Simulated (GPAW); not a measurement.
## InRh (Pm-3m): the Rh L₃ absorption edge

Aim: the near-edge shape at the Rh L₃ edge of InRh (Pm-3m), and what the core hole does to it.

Method: X-ray absorption from dipole matrix elements to empty bands, plane-wave PAW LDA, in GPAW 26.7.0.

**1. The structure**

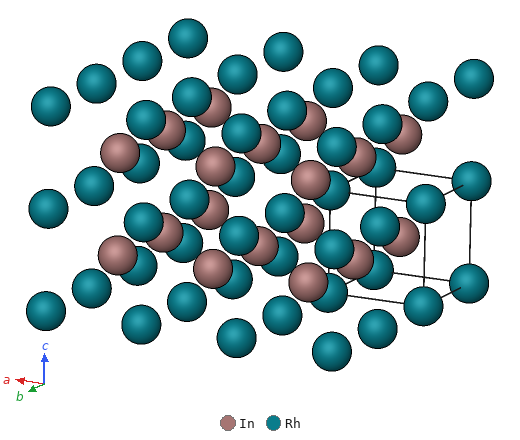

The cell as given, from a free direction (indium brown, rhodium blue). 3×3×2 cells are drawn. Some periodic images of atoms are drawn too.

Structure file:

```
In Rh
1.0
     3.19600    0.00000    0.00000
     0.00000    3.19600    0.00000
     0.00000    0.00000    3.19600
In Rh
1 1
Direct
  0.50000 0.50000 0.50000
  0.00000 0.00000 0.00000
```

**2. Ground state of the crystal**

A plain self-consistent run shows whether there is a gap, which decides the set-up of the core-hole run.

File scf.py:

```python
import numpy as np
from ase import Atoms
from ase.parallel import parprint, paropen
from gpaw import GPAW, PW, FermiDirac, Mixer, MixerDif, setup_paths
from gpaw.test import gen
setup_paths.insert(0, '.')
gen('Rh', name='nch2p', xcname='LDA', corehole=(2, 1, 0), write_xml=True)
from gpaw.mpi import world
world.barrier()

atoms = Atoms('InRh',
    cell=[[3.196, 0, 0],
     [0, 3.196, 0],
     [0, 0, 3.196]],
    scaled_positions=[[0.5, 0.5, 0.5],
     [0, 0, 0]],
    pbc=True)
atoms.calc = calc = GPAW(legacy_gpaw=True, mode=PW(430), xc='LDA', setups={1: 'nch2p'},
    kpts={'size': (8, 8, 8), 'gamma': True}, occupations=FermiDirac(0.05),
    charge=0, mixer=Mixer(0.1, 5, 50), maxiter=150,
    convergence={'density': 0.0001}, txt='scf.txt')
energy = atoms.get_potential_energy() + calc.get_reference_energy()
ef = calc.get_fermi_level()
out = dict(energy=energy, fermi=ef, forces=atoms.get_forces().tolist())
parprint(f'all-electron energy {energy:.4f} eV, Fermi level {ef:.4f} eV')
ev = np.array([[calc.get_eigenvalues(k, s) for k in range(len(calc.get_ibz_k_points()))] for s in range(calc.get_number_of_spins())])
out['homo'], out['lumo'], out['counts'] = ev[ev < ef].max(), ev[ev > ef].min(), sorted(set((ev < ef).sum((0, 2)).tolist()))
out['filled'] = (ev[:, 0] < ef).sum(1).tolist()
import json
with paropen('out.json', 'w') as f:
    json.dump(out, f)
```

Started as:

```
> OMP_NUM_THREADS=1 mpirun -n 4 gpaw python scf.py
```

Numbers of over 12 decimals in the logs are rounded to 6 here.

The log of the run:

```text
Input parameters:
  convergence: {density: 0.0001}
  kpts: {gamma: True,
         size: (8, 8, 8)}
  maxiter: 150
  mixer: {backend: pulay,
          beta: 0.1,
          method: separate,
          nmaxold: 5,
          weight: 50}
  mode: {ecut: 430.0,
         name: pw}
  occupations: {fixmagmom: False,
                name: fermi-dirac,
                width: 0.05}
  setups: {1: nch2p}

Initialize ...

[... PAW data sets ...]

Reference energy: -289843.420655  # eV

Spin-paired calculation

[... convergence settings ...]
Symmetries present (total): 48
  [... symmetry matrices ...]

512 k-points: 8 x 8 x 8 Monkhorst-Pack grid + [1/16,1/16,1/16]
35 k-points in the irreducible part of the Brillouin zone
       k-points in crystal coordinates                weights
   0:     0.00000000    0.00000000    0.00000000          1/512
   1:     0.12500000    0.00000000    0.00000000          6/512
   2:     0.12500000    0.12500000    0.00000000         12/512
   3:     0.12500000    0.12500000    0.12500000          8/512
   4:     0.25000000    0.00000000    0.00000000          6/512
   5:     0.25000000    0.12500000    0.00000000         24/512
   6:     0.25000000    0.12500000    0.12500000         24/512
   7:     0.25000000    0.25000000    0.00000000         12/512
   8:     0.25000000    0.25000000    0.12500000         24/512
   9:     0.25000000    0.25000000    0.25000000          8/512
          ...
  34:     0.50000000    0.50000000    0.50000000          1/512

Wave functions: Plane wave expansion
  Cutoff energy: 430.000 eV
  Number of coefficients (min, max): 642, 691
  Pulay-stress correction: 0.000000 eV/Ang^3 (de/decut=0.000000)
  Using FFTW library
  Wavefunction extrapolation:
    Improved wavefunction reuse through dual PAW basis

Occupation numbers: Fermi-Dirac:
  width: 0.0500  # eV

Eigensolver
   Davidson(niter=2)

Densities:
  Coarse grid: 16*16*16 grid
  Fine grid: 32*32*32 grid
  Total Charge: 0.000000

Density mixing:
  Method: separate
  Backend: pulay
  Linear mixing parameter: 0.1
  old densities: 5
  Width of damping distribution: 1.1
  Damping of long wavelength oscillations: 50

[... Hamiltonian set-up ...]
Number of atoms: 2
Number of atomic orbitals: 21
Number of bands in calculation: 21
Number of valence electrons: 28
Bands to converge: occupied

... initialized

Initializing position-dependent things.

Density initialized from atomic densities
Creating initial wave functions:
  21 bands from LCAO basis set

Positions:
   0 In     1.598000    1.598000    1.598000    ( 0.0000,  0.0000,  0.0000)
   1 Rh     0.000000    0.000000    0.000000    ( 0.0000,  0.0000,  0.0000)

Unit cell:
           periodic     x           y           z      points  spacing
  1. axis:    yes    3.196000    0.000000    0.000000    16     0.1998
  2. axis:    yes    0.000000    3.196000    0.000000    16     0.1998
  3. axis:    yes    0.000000    0.000000    3.196000    16     0.1998

  Lengths:   3.196000   3.196000   3.196000
  Angles:   90.000000  90.000000  90.000000

Effective grid spacing dv^(1/3) = 0.1998

iter:   1   -13.331976
iter:   2   -13.239064   -1.78  -1.46
iter:   3   -13.041978   -1.92  -1.51
iter:   4   -13.248420   -2.06  -1.93
iter:   5   -13.013594   -2.01  -1.71
iter:   6   -13.015186   -3.74  -2.48
iter:   7   -13.011134c  -3.71  -2.48
iter:   8   -13.008830c  -3.19  -2.66
iter:   9   -13.003834c  -4.31  -2.47
iter:  10   -13.002558c  -4.63  -2.67
iter:  11   -13.001763c  -4.29  -2.81
iter:  12   -13.001366c  -5.56  -3.31
iter:  13   -13.001198c  -5.58  -3.55
iter:  14   -13.001186c  -5.69  -3.65
iter:  15   -13.001188c  -7.26  -3.91
iter:  16   -13.001203c  -6.40  -3.89
iter:  17   -13.001177c  -6.24  -4.01c
iter:  18   -13.001186c  -6.24  -4.28c
iter:  19   -13.001178c  -6.96  -4.25c
iter:  20   -13.001176c  -7.44c -4.44c

Converged after 20 iterations.

Dipole moment: (-0.000000, 0.000000, -0.000000) |e|*Ang

Energy contributions relative to reference atoms: (reference = -289843.420655)

Kinetic:        +14.407697
Potential:      -12.980746
External:        +0.000000
XC:             -14.412853
Entropy (-ST):   -0.010850
Local:           -0.009848
SIC:             +0.000000
--------------------------
Free energy:    -13.006601
Extrapolated:   -13.001176

Showing only first 2 kpts
 Kpt  Band  Eigenvalues  Occupancy
  0    12      9.59172    2.00000
  0    13      9.59172    2.00000
  0    14     15.26234    0.00000
  0    15     15.26234    0.00000

  1    12      9.31519    2.00000
  1    13      9.57488    2.00000
  1    14     13.90091    0.00000
  1    15     15.87167    0.00000

Fermi level: 10.79510

No gap
No difference between direct/indirect transitions

Forces in eV/Ang:
  0 In   -0.00000    0.00000   -0.00000
  1 Rh    0.00000    0.00000    0.00000
Scalar-relativistic atomic LDA calculation for Rh (Rhodium, Z=45)
Core hole in 2p state (2p occupation: 6.0)
750 radial gridpoints.
|------------------------------------------------|
|------------------------------------------------|
[... the atom generator's iteration count ...]

Energy contributions:
-------------------------
Kinetic:    +4943.601068
XC:          -133.806820
Potential:  -9587.541699
-------------------------
Total:      -4777.747452

state      eigenvalue         ekin         rmax
-----------------------------------------------
1s^2.0 :  -844.799541  1071.642816        0.021
2s^2.0 :  -122.540305   219.243051        0.120
2p^6.0 :  -109.972650   210.247043        0.096
3s^2.0 :   -21.878604    59.694416        0.352
3p^6.0 :   -17.734596    55.436348        0.345
3d^10.0:   -11.061686    49.656667        0.291
4s^2.0 :    -3.031369    14.629350        0.880
4p^6.0 :    -1.857314    12.004495        0.942
4d^8.0 :    -0.225910     6.142971        1.148
5s^1.0 :    -0.168376     1.344051        2.632
5p^0.0 :    -0.035593     0.523604        3.767
-----------------------------------------------
(units: Bohr and Hartree)

Generating PAW setup
Kinetic energy of the core from tauc = 4931.106195907298
Cutoffs:
rc(s)=2.400
rc(p)=2.610
rc(d)=2.350
rc(vbar)=2.390
rc(comp)=2.290
rc(nct)=2.610

Kinetic energy of the core states: 4821.086280
Charge: 0.0
Core electrons: 30.0
Valence electrons: 15.0
Pseudo-core charge: 0.089799
Shape function alpha=1.907
Pseudo-electron charge 5.883407
state    eigenvalue         norm
--------------------------------
5s(1) :    -0.168376     1.017377
*s    :     0.831624
4p(6) :    -1.857314     0.120652
5p(0) :    -0.035593     0.998302
4d(8) :    -0.225910     0.506540
*d    :     0.774090
--------------------------------

Diagonalizing with gridspacing h=0.050

state   all-electron     PAW
-------------------------------
5s:      -0.168376    -0.168508
4p:      -1.857314    -1.857524
4d:      -0.225910    -0.226752
*f:                    0.069742
-------------------------------
all-electron energy -289856.4218 eV, Fermi level 10.7951 eV
```

Elapsed: 5.7 s, on 4 MPI ranks of Arm Neoverse V2, shared host; peak memory 0.16 GiB; 22 s of CPU time.

The mesh shows no gap, so the system is treated as a metal and the core electron is put at the Fermi level (neutral cell).

**3. Spectrum without a core hole, Rh atom 2**

Without a hole the spectrum is the empty density of states of the right symmetry on the absorber, weighted by matrix elements. It needs only the small cell and serves as the baseline. The data set with a hole of occupation 0 only carries the core orbital.

The absorber has 8 In at 2.77 Å and 6 Rh at 3.20 Å (cube and octahedron, as in bcc, site symmetry m-3m).

File xas.py:

```python
import numpy as np
from ase import Atoms
from ase.parallel import parprint, paropen
from gpaw import GPAW, PW, FermiDirac, Mixer, MixerDif, setup_paths
from gpaw.test import gen
setup_paths.insert(0, '.')
gen('Rh', name='nch2p', xcname='LDA', corehole=(2, 1, 0), write_xml=True)
from gpaw.mpi import world
world.barrier()

atoms = Atoms('InRh',
    cell=[[3.196, 0, 0],
     [0, 3.196, 0],
     [0, 0, 3.196]],
    scaled_positions=[[0.5, 0.5, 0.5],
     [0, 0, 0]],
    pbc=True)
atoms.calc = calc = GPAW(legacy_gpaw=True, mode=PW(430), xc='LDA', setups={1: 'nch2p'},
    kpts={'size': (11, 11, 11), 'gamma': True}, occupations=FermiDirac(0.1),
    charge=0, mixer=Mixer(0.1, 5, 50), maxiter=150,
    convergence={'density': 0.0001}, txt='scf.txt')
energy = atoms.get_potential_energy() + calc.get_reference_energy()
ef = calc.get_fermi_level()
out = dict(energy=energy, fermi=ef, forces=atoms.get_forces().tolist())
parprint(f'all-electron energy {energy:.4f} eV, Fermi level {ef:.4f} eV')
ev = np.array([[calc.get_eigenvalues(k, s) for k in range(len(calc.get_ibz_k_points()))] for s in range(calc.get_number_of_spins())])
out['homo'], out['lumo'], out['counts'] = ev[ev < ef].max(), ev[ev > ef].min(), sorted(set((ev < ef).sum((0, 2)).tolist()))
out['filled'] = (ev[:, 0] < ef).sum(1).tolist()

from ase.units import Ha
from gpaw.xas import dipole_matrix_elements
nb = int(calc.get_number_of_electrons() / 2) + 28
top = nb
nscf = calc.fixed_density(kpts={'size': (8, 8, 8), 'gamma': True},
    convergence={'eigenstates': 1.0}, txt='nscf.txt')
nscf.diagonalize_full_hamiltonian(nbands=nb)
cell = atoms.cell.array
ops = [cell.T @ U.T @ np.linalg.inv(cell.T) for U in nscf.wfs.kd.symmetry.op_scc]
E = np.arange(-25, 34, 0.1)
fwhm = np.interp(E, [4, 25], [2.13, 3.5])
Y, X, zero, highest = 0, 0, 1e9, 1e9
for spin in range(nscf.get_number_of_spins()):
    wfs = nscf.wfs
    A = dipole_matrix_elements(wfs.setups[1])
    eps = np.zeros((wfs.kd.nibzkpts, nb))
    d = np.zeros((3, A.shape[1], wfs.kd.nibzkpts, nb), complex)
    for kpt in wfs.kpt_u:
        if kpt.s == spin and 1 in kpt.P_ani:
            eps[kpt.k] = kpt.eps_n * Ha
            d[:, :, kpt.k] = (kpt.weight * wfs.nspins / 2) ** 0.5 * np.inner(A, kpt.P_ani[1])
    world.sum(eps)
    world.sum(d)
    T = np.einsum('amkn,bmkn->abkn', d, d.conj()).real
    T = sum(np.einsum('ai,ijkn,bj->abkn', R, T, R) for R in ops) / len(ops)
    empty = eps > ef
    zero, highest = min(zero, eps[empty].min()), min(highest, eps[:, top - 1].min())
    lines = [(eps, T, empty)] if spin == 0 else lines + [(eps, T, empty)]
for eps, T, empty in lines:
    f = np.einsum('aakn->akn', T).reshape(3, -1)
    x = eps.ravel() - zero
    w = np.interp(x, E, fwhm) / 2.35482
    g = np.exp(-0.5 * ((E[:, None] - x) / w) ** 2) / (w * (2 * np.pi) ** 0.5)
    Y = Y + (f * empty.ravel()) @ g.T
    X = X + (f * ~empty.ravel()) @ g.T
out.update(E=E.round(2).tolist(), xas=Y.tolist(), xes=X.tolist(), zero=zero, valid=highest - zero, nk=len(eps), nb=nb)
for i in range(0, len(E), 10):
    parprint(f'{E[i]:7.2f}', *(f'{v:10.3e}' for v in Y[:, i]))
import json
with paropen('out.json', 'w') as f:
    json.dump(out, f)
```

Started as:

```
> OMP_NUM_THREADS=1 mpirun -n 4 gpaw python xas.py
```

The log of the run:

```text
Input parameters:
  convergence: {density: 0.0001}
  kpts: {gamma: True,
         size: (11, 11, 11)}
  maxiter: 150
  mixer: {backend: pulay,
          beta: 0.1,
          method: separate,
          nmaxold: 5,
          weight: 50}
  mode: {ecut: 430.0,
         name: pw}
  occupations: {fixmagmom: False,
                name: fermi-dirac,
                width: 0.1}
  setups: {1: nch2p}

Initialize ...

[...]
*d    :     0.774090
--------------------------------

Diagonalizing with gridspacing h=0.050

state   all-electron     PAW
-------------------------------
5s:      -0.168376    -0.168508
4p:      -1.857314    -1.857524
4d:      -0.225910    -0.226752
*f:                    0.069742
-------------------------------
all-electron energy -289856.4158 eV, Fermi level 10.7592 eV
[...]
32.00  4.148e-06  4.148e-06  4.148e-06
  33.00  4.172e-06  4.172e-06  4.172e-06
[key lines of the parts left out:]
Converged after 17 iterations.
Dipole moment: (-0.000000, -0.000000, 0.000000) |e|*Ang
Free energy:    -13.012680
Fermi level: 10.75922
```

The job ended after 12 s (4 MPI ranks; peak memory 0.23 GiB; 48 s of CPU time).

The Rh L₃ spectrum, Rh atom 2, no core hole (energy from the lowest empty level; intensity scaled to a mean of 1 over the first 20 eV):

| E (eV) | intensity |
| --- | --- |
| -2.0 | 0.07 |
| -0.5 | 1.22 |
| 1.0 | 2.05 |
| 2.5 | 1.41 |
| 4.0 | 1.36 |
| 5.5 | 1.20 |
| 7.0 | 1.12 |
| 8.5 | 0.84 |
| 10.0 | 0.68 |
| 11.5 | 0.67 |
| 13.0 | 0.67 |
| 14.5 | 0.71 |
| 16.0 | 0.68 |
| 17.5 | 0.73 |
| 19.0 | 0.84 |
| 20.5 | 0.81 |
| 22.0 | 0.75 |
| 23.5 | 0.75 |
| 25.0 | 0.78 |
| 26.5 | 0.81 |
| 28.0 | 0.78 |
| 29.5 | 0.68 |
| 31.0 | 0.58 |

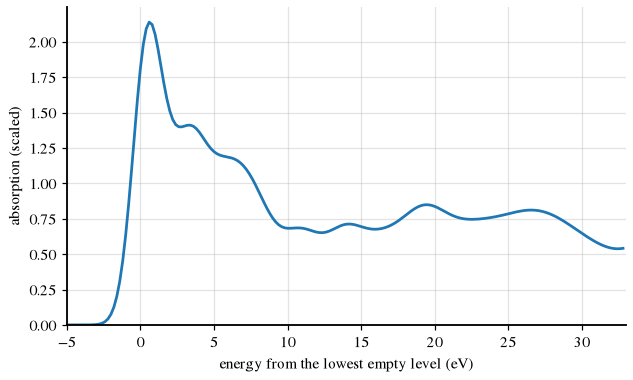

The Rh L₃ edge, Rh atom 2, no core hole: main maxima at 0.6, 19.4 and 26.6 eV.

Main maxima below 30 eV (height): 0.6 eV (2.14), 19.4 eV (0.85) and 26.6 eV (0.81). At an L edge the dipole rule selects empty d (and weakly s) states on the absorber, and the strong line at the onset measures the empty part of its d band.

The same matrix elements for filled bands give the Rh L₃ emission of Rh atom 2 (ground-state approximation; energy from the lowest empty level, largest value 1):

| E (eV) | emission |
| --- | --- |
| -24.0 | 0.00 |
| -22.5 | 0.00 |
| -21.0 | 0.00 |
| -19.5 | 0.00 |
| -18.0 | 0.00 |
| -16.5 | 0.00 |
| -15.0 | 0.00 |
| -13.5 | 0.00 |
| -12.0 | 0.00 |
| -10.5 | 0.00 |
| -9.0 | 0.00 |
| -7.5 | 0.02 |
| -6.0 | 0.06 |
| -4.5 | 0.27 |
| -3.0 | 0.81 |
| -1.5 | 0.90 |
| 0.0 | 0.23 |
| 1.5 | 0.01 |
| 3.0 | 0.00 |

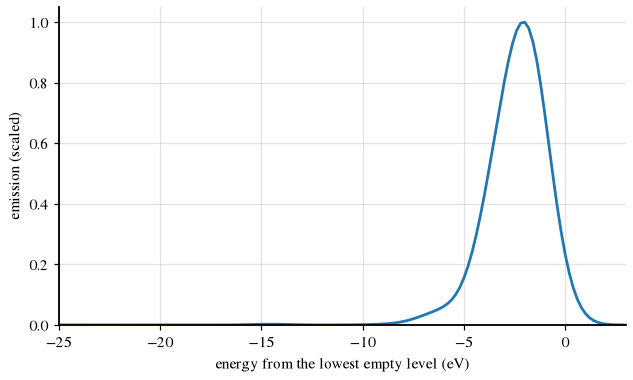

X-ray emission from the filled bands.

Emission maxima: -2.0 eV (1.00).

**4. Reference energy of the supercell**

The photon energy needs a difference of total energies, so the cell and mesh of the coming hole run are first run without a hole.

scf.py, as its differences from that of step 2:

```diff
@@ -10,11 +10,27 @@
 
-atoms = Atoms('InRh',
-    cell=[[3.196, 0, 0],
-     [0, 3.196, 0],
-     [0, 0, 3.196]],
-    scaled_positions=[[0.5, 0.5, 0.5],
-     [0, 0, 0]],
+atoms = Atoms('In9Rh9',
+    cell=[[3.196, 0, 6.392],
+     [-6.392, 3.196, 0],
+     [0, -6.392, 3.196]],
+    scaled_positions=[[0.38888889, 0.94444444, 0.72222222],
+     [0.83333333, 0.16666667, 0.83333333],
+     [0.72222222, 0.61111111, 0.05555556],
+     [0.61111111, 0.05555556, 0.27777778],
+     [0.27777778, 0.38888889, 0.94444444],
+     [0.5, 0.5, 0.5],
+     [0.16666667, 0.83333333, 0.16666667],
+     [0.05555556, 0.27777778, 0.38888889],
+     [0.94444444, 0.72222222, 0.61111111],
+     [0, 0, 0],
+     [0.44444444, 0.22222222, 0.11111111],
+     [0.33333333, 0.66666667, 0.33333333],
+     [0.22222222, 0.11111111, 0.55555556],
+     [0.88888889, 0.44444444, 0.22222222],
+     [0.11111111, 0.55555556, 0.77777778],
+     [0.77777778, 0.88888889, 0.44444444],
+     [0.66666667, 0.33333333, 0.66666667],
+     [0.55555556, 0.77777778, 0.88888889]],
     pbc=True)
-atoms.calc = calc = GPAW(legacy_gpaw=True, mode=PW(430), xc='LDA', setups={1: 'nch2p'},
-    kpts={'size': (8, 8, 8), 'gamma': True}, occupations=FermiDirac(0.05),
+atoms.calc = calc = GPAW(legacy_gpaw=True, mode=PW(430), xc='LDA', setups={9: 'nch2p'},
+    kpts={'size': (4, 4, 4), 'gamma': True}, occupations=FermiDirac(0.1),
     charge=0, mixer=Mixer(0.1, 5, 50), maxiter=150,
```

Started as:

```
> OMP_NUM_THREADS=1 mpirun -n 4 gpaw python scf.py
```

The log of the run:

```text
Input parameters:
  convergence: {density: 0.0001}
  kpts: {gamma: True,
         size: (4, 4, 4)}
  maxiter: 150
  mixer: {backend: pulay,
          beta: 0.1,
          method: separate,
          nmaxold: 5,
          weight: 50}
  mode: {ecut: 430.0,
         name: pw}
  occupations: {fixmagmom: False,
                name: fermi-dirac,
                width: 0.1}
  setups: {9: nch2p}

Initialize ...

[...]
*s    :     0.831624
4p(6) :    -1.857314     0.120652
5p(0) :    -0.035593     0.998302
4d(8) :    -0.225910     0.506540
*d    :     0.774090
--------------------------------

Diagonalizing with gridspacing h=0.050

state   all-electron     PAW
-------------------------------
5s:      -0.168376    -0.168508
4p:      -1.857314    -1.857524
4d:      -0.225910    -0.226752
*f:                    0.069742
-------------------------------
all-electron energy -2608707.7273 eV, Fermi level 10.7420 eV
[key lines of the parts left out:]
Converged after 17 iterations.
Dipole moment: (0.000000, 0.000000, -0.000000) |e|*Ang
Free energy:   -117.097015
Fermi level: 10.74204
```

The job ended after 2.5 min (4 MPI ranks; peak memory 0.45 GiB; 10 min of CPU time).

Reference energy: -2608707.727 eV with the cores included.

[end of part 1 of 3]

[Banner, clock and machine lines of the logs are left out without a mark of their own.]

[Logs are printed without paths, hosts, clocks, repeated set-up lines and the standing remarks that a program may print on its own settings, such as how far it seeks lower states.]

[Hosts, paths, dates, database ids (printed as entryN), source tags and the programs' standing remarks are cut or masked in the printed files.]

[Lists of maxima count a maximum above −3 eV only where it reaches 4 % of the highest in the window and stands out from its surroundings by 2 % of it (1.5 % where it reaches 55 %); shoulders and weaker maxima are passed over, and of the rest the first, up to two pre-edge ones and the few strongest are named.]
